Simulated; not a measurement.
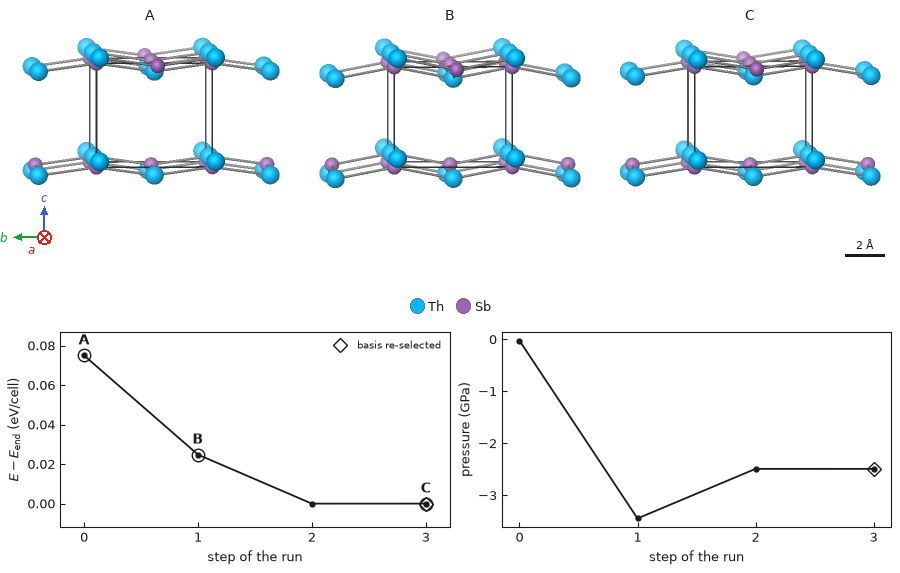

Frames of a relaxation of solid ThSb (built on the PbO type) (coarse preliminary run), marked on the history of the run. A ball-and-stick model of the cell of the calculation, seen from a free direction.

Case: volume 50.261 Å^3/atom.

Method: DFT PBE, scalar-relativistic, plane waves, PAW. (plane-wave cutoff 420 eV; k-point mesh 4 × 4 × 4; occupations gaussian; smearing width 0.05 eV; no spin polarisation; cell relaxed at fixed volume; force threshold 0.04 eV/Å; at most 40 steps)

Q: Describe the path.

A: The largest moves relative to the cell, 0.090 Å, are those of Th atoms. Sb stays in place. The drawn cell changes at constant volume: a = b 6.076 → 6.174 Å (+1.6 %), c 5.445 → 5.274 Å (−3.1 %). Near-neighbour distances that change, for instance: Sb–Th 3.068 → 3.128 Å. Bond angles that change, for instance: Sb–Th–Sb 164.1° → 161.5°, Th–Sb–Th 164.1° → 161.5°. The space group stays P4/nmm (No. 129). Over 2 accepted moves (3 points after the start) the energy falls by 75.0 meV per cell of the calculation. Largest force component: 0.24 eV/Å at the start, 0.022 eV/Å at the end. The pressure goes from −0.02 to −2.49 GPa. The SCF was repeated once at an unchanged geometry on a basis and grid sized afresh for the cell, which shifted the energy by less than 0.05 meV per cell of the calculation at most. From step 0 to 1: Th atoms move most (0.19 Å), energy −50.2 meV per cell of the calculation. From step 1 to 3: Th atoms move most (0.10 Å), energy −24.8 meV per cell of the calculation.

```tsv
step	E − E(0), meV/atom	largest force component, eV/Å	pressure, GPa	note
0	0.00	0.2418	-0.02	
1	-12.55	0.2076	-3.44	
2	-18.76	0.0218	-2.49	
3	-18.76	0.0218	-2.49	same geometry, new basis
```

Timing: the PBE fixed-volume relaxation behind this (4 atoms in its input) took 22 s of wall time on 2 threads of Arm Neoverse V1, with a peak memory of 0.52 GiB. Command: `dft run input.yaml --threads 2 --pin off --max-ram 3072MiB --backend cpu --events-out ev --progress --plain --runs-dir out`. The host was shared, so the time is rough. The program was a development build.
